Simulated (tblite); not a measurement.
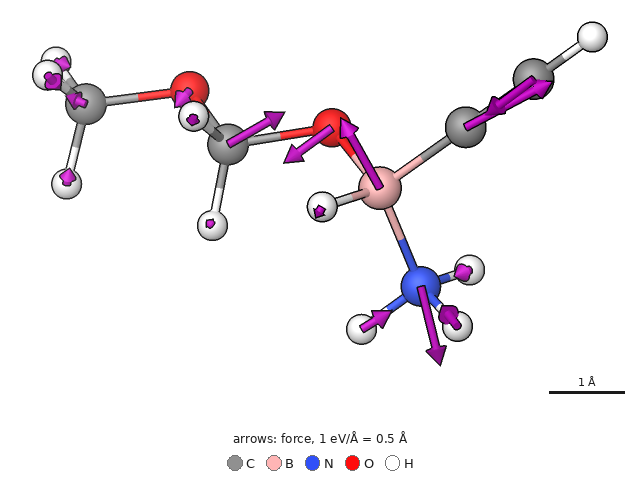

Starting geometry of C4H10BNO2 with the computed forces as purple arrows. The picture is a ball-and-stick view, seen from a free direction.

All numbers below come from GFN2-xTB geometry optimisation, gas phase in tblite. 

> Is this structure relaxed? If not, where do the atoms go?

It isn't relaxed: the largest force vector, on a C atom, is 2.82 eV/Å. The final displacements have little in common with the starting forces (cosine between the two patterns 0.18). The atom that moves furthest after the best rigid fit is an H atom (2.38 Å). Largest moves by element: H 2.38 Å, O 1.00 Å, C 0.90 Å, N 0.88 Å, B 0.31 Å. Some distances before and after: B–N 1.550 → 1.692 Å, C–O 1.414 → 1.350 Å, B–O 1.503 → 1.464 Å, H–N 1.048 → 1.014 Å. Among the angles between lasting bonds that change: C–B–H 108.2° → 115.3°, B–N–H 109.4° → 102.5°, B–O–C 111.3° → 117.9°. Among other motions, groups turn about C–O by about 105°, B–N by about 100°. The energy falls by 74.6 kJ/mol in 200 geometry steps. Cost: 2.7 s on 1 thread of Intel(R) Xeon(R) Processor @ 2.50GHz (shared host).
